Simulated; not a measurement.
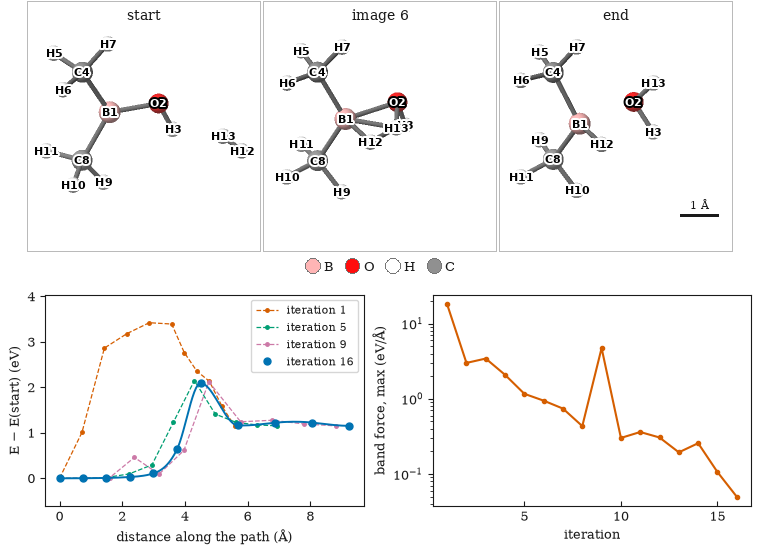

A nudged-elastic-band calculation for C₂H₉BO, made up at the start of C2H7BO and H$_{2}$. Images are numbered from 0 (start) to 10 (end). The plot follows the band through its iterations. The picture is a ball-and-stick view, seen at a tilt.

All numbers below come from an electronic-structure code, RKS B3LYP-D4/6-31G*. Settings: 9 movable images; climbing image; force threshold 0.05 eV/Å; iteration limit 60; starting path through a guess of the saddle point.

### Judge this run.

The run is converged, with reservations. The band converged in 16 iterations. The largest component of the band force went from 18 to 0.05 eV/Å. The climbing image converged on the top of the path. Its vibrational analysis gives one imaginary mode (1383i cm⁻¹), as a transition state must have. The first iteration put the highest image at 3.42 eV. The highest point, image 6, lies 2.09 eV above the start and 0.94 eV above the end; the end is at +1.15 eV relative to the start.

Limits of the set-up: the start holds two separate molecules, 2.6 Å apart at their closest, whose relative position is a soft coordinate.

The run took 8.1 min on 1 thread of Arm Neoverse V1 (shared host), peak memory 0.16 GiB.
